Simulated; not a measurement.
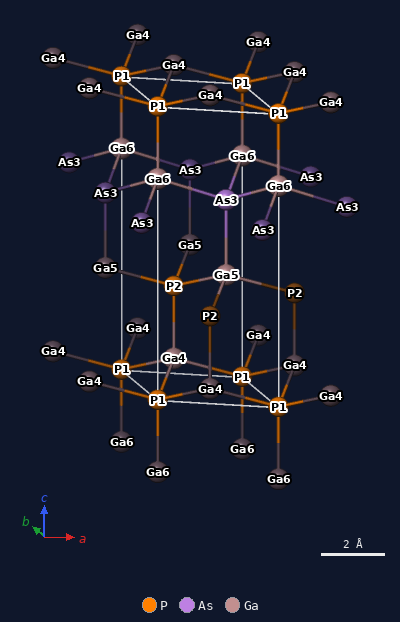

**Figure 1.** The input geometry (ball-and-stick view of the cell of the calculation, seen slightly off an axis; neighbours outside the cell are drawn fainter; atoms are numbered from 1 in the order of the input). An atom can appear more than once, as a periodic image. Near neighbours in the periodic cell (some may lie outside the picture): P has 4 Ga at 2.39 to 2.41 Å; As has 4 Ga at 2.45 to 2.48 Å; Ga has 4 P at 2.40 to 2.41 Å; Ga has 1 As at 2.48 Å and 3 P at 2.41 Å; Ga has 3 As at 2.45 Å and 1 P at 2.39 Å.

## Ga3AsP2: single-point calculation

System: Ga3AsP2 (6 atoms in the cell).
Method: DFT, PBE, plane waves, PAW, no spin polarisation.

The structure was built on a prototype by a generator; it need not be a known phase. The geometry comes from this level: r2SCAN (a point of a series of volumes). It belongs to a series of runs on one base structure; here: volume +4%. Figures and captions count atoms from 1; the log counts them from 0 in places.

Input file
```yaml
crystal:
  lattice:
    - [3.9573638793, 0.0, 0.0]
    - [-1.9786819397, 3.4271776515, 0.0]
    - [0.0, 0.0, 9.6880121596]
  atoms:
    - { symbol: P, position: [0.0, 0.0, 0.0030602821] }
    - { symbol: P, position: [0.3333333333, 0.6666666667, 0.3305233904] }
    - { symbol: As, position: [0.6666666667, 0.3333333333, 0.66634226] }
    - { symbol: Ga, position: [0.3333333333, 0.6666666667, 0.0832499796] }
    - { symbol: Ga, position: [0.6666666667, 0.3333333333, 0.410340251] }
    - { symbol: Ga, position: [0.0, 0.0, 0.7564838369] }
kpoints:
  mp_grid: { grid: [6, 6, 2] }
hamiltonian:
  xc: pbe
scf:
  occupations: { method: fermi_dirac, width: 0.02 }
  n_extra_bands: 5
output:
  forces: true
  stress: true
  eigenvalues: true
basis:
  ecutwfc: 260
```

Run on 2 threads of Intel Xeon (Granite Rapids), 16 GiB of memory available, shared host.

Launch command:
```bash
dft run input.yaml --threads 2 --pin off --max-ram 3686MiB --backend cpu --events-out ev --progress --plain --runs-dir out
```

What the program printed
```
Warning: basis.ecutwfc = 260 eV is below the records' recommended 420 eV, and the density's cutoff is lower with it unless basis.ecutrho_ratio is high enough to keep the records' density cutoff: compare with a run at a higher cutoff
scf.n_extra_bands = 5 over 32 filled bands (N_el = 64.0): the run solves 37 bands
Engine: dft, x86_64-unknown-linux-gnu
Pseudopotentials: kind: paw
Pseudopotential: P, paw, valence charge 5, recommended cutoff 420 eV (normal), P.paw
Pseudopotential: As, paw, valence charge 15, recommended cutoff 420 eV (normal), As.paw
Pseudopotential: Ga, paw, valence charge 13, recommended cutoff 420 eV (normal), Ga.paw
Functional definition: PBE
  parameter kappa = 0.804
  parameter beta = 0.06672455060314922
  exchange = pbe_x(kappa = kappa, mu = beta*pi^2/3)
  correlation = pbe_c(beta = beta)
Crystal: 6 atoms, lattice volume = 131.395 Å³
Basis set: ecut = 260 eV, 1249 PW (Γ), exchange–correlation on 48×48×108 points (8 copies of the dense FFT grid, shifted against one another)
Bands: 37, of which v1, the nominal top of the filled ones, is band 32 counted from 1 (31 counted from 0)
Symmetry: 6 space group operations
Space group: P3m1 (ITA 156), of the structure as read, at distance tolerance 5.1e-5 Å
k-points: 14 of 72 (time reversal used)
Non-local potential: P, projectors of the file, l = 0: 2, l = 1: 2, l = 2: 2
Non-local potential: As, projectors of the file, l = 0: 2, l = 1: 2, l = 2: 3, l = 3: 1
Non-local potential: Ga, projectors of the file, l = 0: 2, l = 1: 2, l = 2: 3, l = 3: 1
PAW form: soft (Blöchl's): semilocal exchange-correlation on the pseudo side does not see the compensation charge
PAW one-centre angular grid: P, 110 points (default); XC on 64 Gauss nodes
PAW one-centre angular grid: As, 590 points (default); XC on 64 Gauss nodes
PAW one-centre angular grid: Ga, 590 points (default); XC on 64 Gauss nodes
Initial density: superposition of atomic densities (neutral atoms: chi_scale 0, normalization atom), corrected by the library's trained network
Initial wavefunctions: pseudopotential atomic-orbital guess
Functional: x = pbe(κ = 0.804, μ = 0.2195149727645171), c = pbe(β = 0.06672455060314922)
SCF iter   1: F=—  HF=-17716.088801 eV  |F-HF|=—  |Δ(HF+E_count)|=         —  Δρ=5.11e-3  dr2=1.69e-2  ethr=1.77e-3  ⟨swp⟩=6.5  Hψ=2025  notcnv=0
preconditioner: auto → Resta (q_TF=auto, 2.420 Å⁻¹)  ε∞=4.1  [insulator: Δε(μ)=0.939 eV  Ē_g=13.470 eV  σ=0.020 eV  W_gap=1.00  n_scr=36 (ndim 8)  ℏωp=23.8 eV  f_vac=0.045  D(μ)=0.00/eV (n_scr^D=0)  ε∞_Penn≈4.1]
SCF iter   2: F=—  HF=-17715.795589 eV  |F-HF|=—  |Δ(HF+E_count)|=   2.93e-1  Δρ=9.01e-3  dr2=6.36e-2  ethr=2.63e-5  ⟨swp⟩=4.0  Hψ=1560  notcnv=0  defer=13
SCF iter   3: F=—  HF=-17715.790904 eV  |F-HF|=—  |Δ(HF+E_count)|=   4.69e-3  Δρ=4.10e-3  dr2=1.21e-2  ethr=2.63e-5  ⟨swp⟩=3.0  Hψ=934  notcnv=0  defer=13
SCF iter   4: F=—  HF=-17715.785813 eV  |F-HF|=—  |Δ(HF+E_count)|=   5.09e-3  Δρ=4.14e-4  dr2=2.13e-4  ethr=1.89e-5  ⟨swp⟩=2.2  Hψ=691  notcnv=0  defer=13
SCF iter   5: F=—  HF=-17715.785746 eV  |F-HF|=—  |Δ(HF+E_count)|=   6.72e-5  Δρ=1.79e-4  dr2=2.66e-5  ethr=3.33e-7  ⟨swp⟩=2.0  Hψ=953  notcnv=0  defer=13
SCF iter   6: F=—  HF=-17715.785784 eV  |F-HF|=—  |Δ(HF+E_count)|=   3.75e-5  Δρ=6.25e-5  dr2=6.37e-6  ethr=4.16e-8  ⟨swp⟩=2.2  Hψ=959  notcnv=0  defer=13
SCF iter   7: F=—  HF=-17715.785787 eV  |F-HF|=—  |Δ(HF+E_count)|=   3.88e-6  Δρ=1.58e-5  dr2=5.69e-7  ethr=9.95e-9  ⟨swp⟩=2.9  Hψ=991  notcnv=0  defer=13
SCF iter   8: F=-17715.785788 eV  HF=-17715.785788 eV  |F-HF|=6.91e-8  |Δ(HF+E_count)|=   7.04e-7  Δρ=6.42e-6  dr2=9.34e-8  ethr=1.56e-10  ⟨swp⟩=7.7  Hψ=2326  notcnv=0
SCF 1 converged in 8 iterations: F = -17715.785788 eV  dr2 = 9.34e-8
  greatest PAW one-centre occupation: 0.999 electrons in one spin orbital (limit 2), on the As atom at site 2 (counted from 0), in its partial waves of l = 2
```

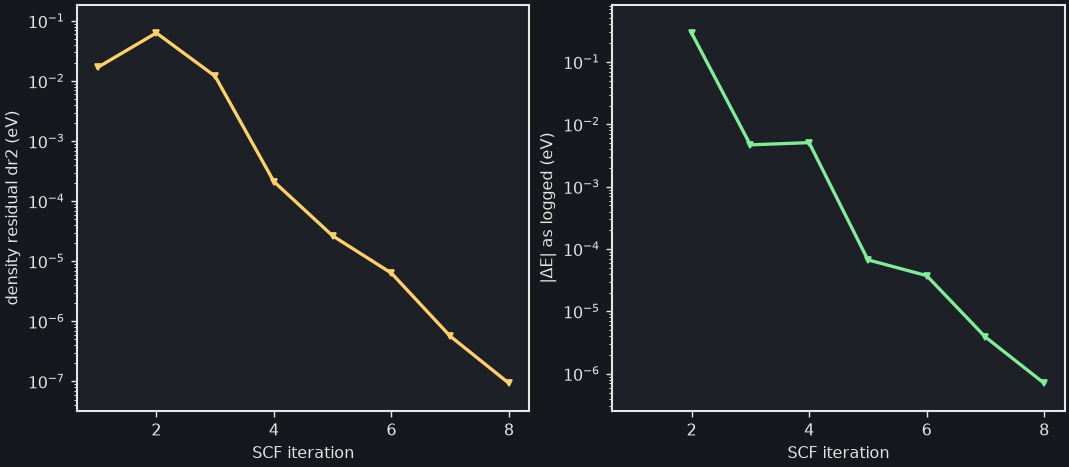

**Figure 2.** Convergence of the self-consistent field: density residual dr2 and size of the energy change against the SCF iteration. The residual comes down, with one marked jump up, by a factor of about 4, at step 2.

```
SCF converged after 8 iterations
Free energy (F): -17715.785788 eV
Harris-Foulkes:  -17715.785788 eV  (|F-HF|=6.91e-8)
Internal energy: -17715.785788 eV  (E = F + TS)
E sigma→0 (E₀):  -17715.785788 eV
Fermi energy:    7.532340 eV
--- Per-component energies (eV) ---
  E_band       = -488.484363
  E_kinetic    = 588.576789
  E_local      = -8995.379625  (includes V_loc(G=0)·N_el)
  E_nonlocal   = 718.596532
  E_hartree    = 4343.110005
  E_xc         = -407.172286
  E_vxc        = -371.754109  (∫ρ·V_xc dr)
  E_paw        = -8985.629794  (= ΣΔE_a)
  E_vpaw       = -1114.701564  (= ΣTr[D̂ρ^β])
  E_aug_tail   = -0.053373  (compensation charges beyond the density's cutoff)
  E_ewald      = -4977.834037
  E_smearing   = -0.000000  (= −TS)
  E_closure    = -0.000000  (closes the sum)
  Σ components = -17715.785788   (vs F -17715.785788, Δ=0.00e0)
--- Forces (eV/Å), atoms counted from 1 ---
  atom   1  P      0.00000000    -0.00000000     0.00316488
  atom   2  P      0.00000000    -0.00000000    -0.01269027
  atom   3  As     0.00000000    -0.00000000    -0.02726430
  atom   4  Ga    -0.00000000     0.00000000     0.01503424
  atom   5  Ga    -0.00000000     0.00000000     0.01914134
  atom   6  Ga    -0.00000000     0.00000000     0.00259520
  max |Σ_I F_I| component: 1.89e-5 eV/Å
--- Stress (GPa, compression-positive) ---
        0.105847       0.000000      -0.000000
        0.000000       0.105847       0.000000
       -0.000000       0.000000      -0.120939
  P = ⅓ Tr σ = 0.0303 GPa (0.303 kbar)
--- Band table (eV; the first three rows and the last of 14) ---
  k-point 0: bands = ["-28.5189", "-28.5150", "-28.5150", "-28.5019", "-28.5019", "-8.4347", "-8.3897", "-8.3823", "-8.3823", "-8.3560", "-8.3560", "-8.3281", "-8.3281", "-8.3005", "-8.3005", "-8.2563", "-8.2262", "-8.2262", "-8.1648", "-8.1648", "-5.3279", "-4.2661", "-4.0216", "1.7400", "1.8903", "5.8657", "5.8657", "6.1662", "6.1662", "6.9254", "7.0589", "7.0589", "7.9919", "8.3231", "8.6243", "10.7664", "10.7664"]
  k-point 1: bands = ["-28.5143", "-28.5143", "-28.5090", "-28.4997", "-28.4997", "-8.4040", "-8.3781", "-8.3781", "-8.3748", "-8.3543", "-8.3543", "-8.3263", "-8.3263", "-8.2958", "-8.2958", "-8.2425", "-8.2227", "-8.2227", "-8.1626", "-8.1626", "-5.0935", "-4.9103", "-3.4805", "0.5276", "4.3648", "4.5839", "5.7848", "5.7848", "6.3865", "6.3865", "6.8812", "6.8812", "8.2157", "8.7738", "9.0683", "11.1782", "11.1782"]
  k-point 2: bands = ["-28.5166", "-28.5163", "-28.5131", "-28.5004", "-28.5004", "-8.4329", "-8.3943", "-8.3788", "-8.3753", "-8.3530", "-8.3501", "-8.3270", "-8.3260", "-8.2992", "-8.2966", "-8.2521", "-8.2226", "-8.2191", "-8.1661", "-8.1631", "-5.0432", "-4.0145", "-3.7716", "1.7209", "1.8600", "4.3148", "4.6896", "5.0254", "5.3136", "5.9745", "6.5582", "6.5617", "9.1432", "9.4267", "9.8372", "10.8132", "11.2215"]
  k-point 13: bands = ["-28.5181", "-28.5179", "-28.5174", "-28.5035", "-28.5034", "-8.4412", "-8.4096", "-8.3976", "-8.3730", "-8.3466", "-8.3460", "-8.3343", "-8.3286", "-8.3036", "-8.3026", "-8.2762", "-8.2156", "-8.2140", "-8.1737", "-8.1705", "-3.1523", "-2.8197", "-2.7993", "0.6024", "0.6453", "0.8004", "3.3575", "3.3652", "3.6318", "4.5383", "4.5690", "4.7232", "10.5595", "10.6600", "10.7141", "11.3907", "11.4029"]
```

Results in brief

```tsv
quantity	value
outcome	converged
space group (tolerance 0.01 Å)	P3m1 (156)
electrons treated	64
free energy	−17715.7858 eV
Fermi energy	7.532 eV
gap on the k-point mesh	0.93 eV
pressure	0.03 GPa
largest force (length of the vector)	0.027 eV/Å
wall time	1.1 s (CPU time 1.9 s)
peak memory	0.35 GiB
```

Warnings of the run: the cutoff is below the recommended one.
